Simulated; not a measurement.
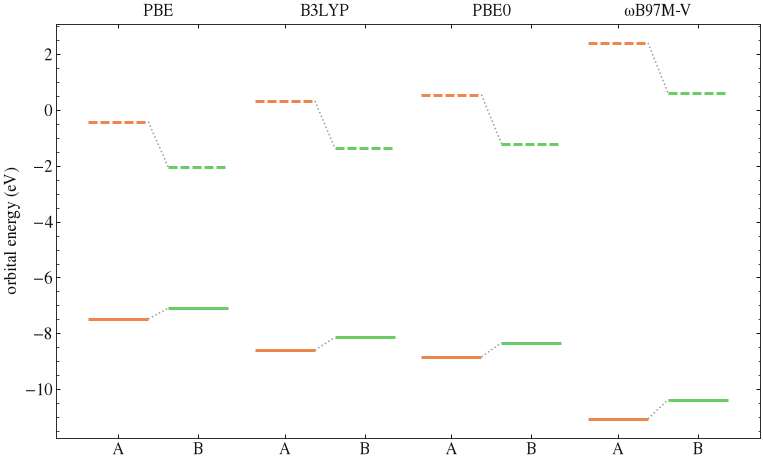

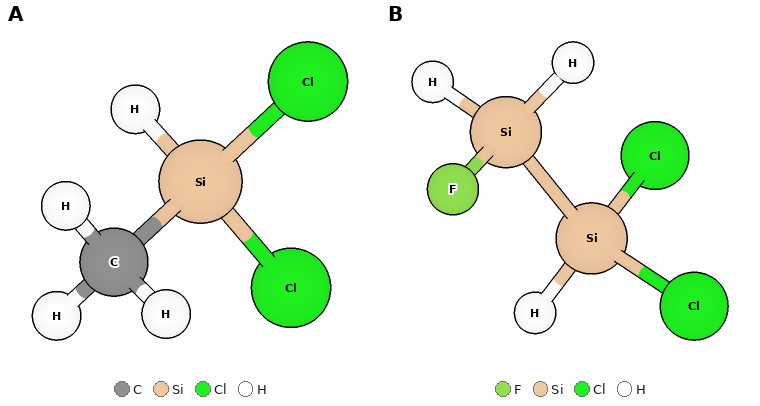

One change: A, CH₄Cl₂Si (SMILES C[SiH](Cl)Cl), becomes B, Si₂H₃Cl₂F (SMILES F[SiH2][SiH](Cl)Cl). CH₃ on Si is replaced by SiH₂F (bound through Si). HOMO (solid) and LUMO (dashed) computed in def2-TZVPP at PBE0-D4/def2-TZVP geometries, both minima by their frequencies, gas phase. Empty levels above zero depend strongly on the basis.

What does the change do to HOMO and LUMO?

PBE: the HOMO rises by 0.38 eV, the LUMO falls by 1.63 eV, and the separation goes from 7.06 to 5.05 eV. B3LYP: the HOMO rises by 0.46 eV, the LUMO falls by 1.68 eV, and the separation goes from 8.93 to 6.78 eV. PBE0: the HOMO rises by 0.50 eV, the LUMO falls by 1.75 eV, and the separation goes from 9.39 to 7.14 eV. ωB97M-V: the HOMO rises by 0.68 eV, the LUMO falls by 1.79 eV, and the separation goes from 13.47 to 11.00 eV.

Do the functionals agree on the effect?

They agree on the direction for both levels; the HOMO shift lies between 0.38 and 0.68 eV and the LUMO shift between −1.79 and −1.63 eV, while the separations themselves differ by up to 6.4 eV between functionals.

Known limits of this run: one conformer of each flexible molecule.
